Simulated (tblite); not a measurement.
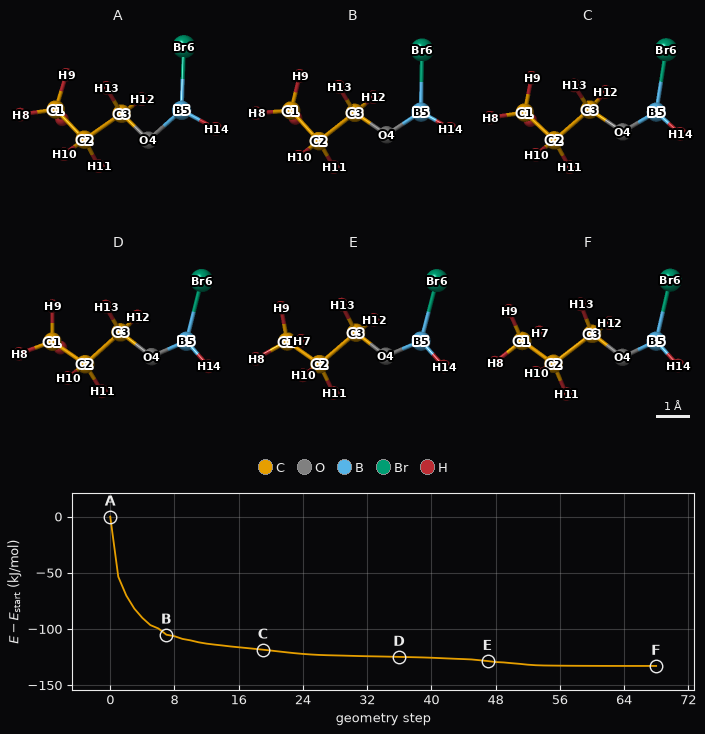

Frames of a relaxation of C$_{3}$H$_{8}$BBrO, marked on the history of the run. Style: ball-and-stick. Shown at a tilt.

Computed with GFN2-xTB geometry optimisation, gas phase (tblite). 

### Describe the path.

After 68 geometry steps the energy has fallen by 132.8 kJ/mol. H9 moves most after the best rigid fit: 0.93 Å. Largest moves by element: H 0.93 Å, Br 0.67 Å, O 0.36 Å, C 0.31 Å, B 0.21 Å. Among the contacts that change: C3–Br6 2.895 → 3.220 Å, O4–B5 1.476 → 1.309 Å, B5–Br6 2.004 → 1.898 Å, C3–O4 1.369 → 1.419 Å. Bond angles that change, for instance: C3–O4–B5 105.7° → 127.3°, C2–C1–H7 105.1° → 110.6°, O4–B5–H14 113.3° → 118.3°. Groups turn about C1–C2 by about 50°. The run took 1.1 s on 1 thread of Intel(R) Xeon(R) Processor @ 2.50GHz, on a shared host. From step 0 to 7: B5 moves most (0.22 Å), energy −105.0 kJ/mol. From step 7 to 19: Br6 moves most (0.31 Å), energy −13.3 kJ/mol. From step 19 to 36: H atoms move most (0.29 Å), energy −6.42 kJ/mol. From step 36 to 47: H7 moves most (0.28 Å), energy −3.68 kJ/mol. From step 47 to 68: H7 moves most (0.29 Å), energy −4.36 kJ/mol.
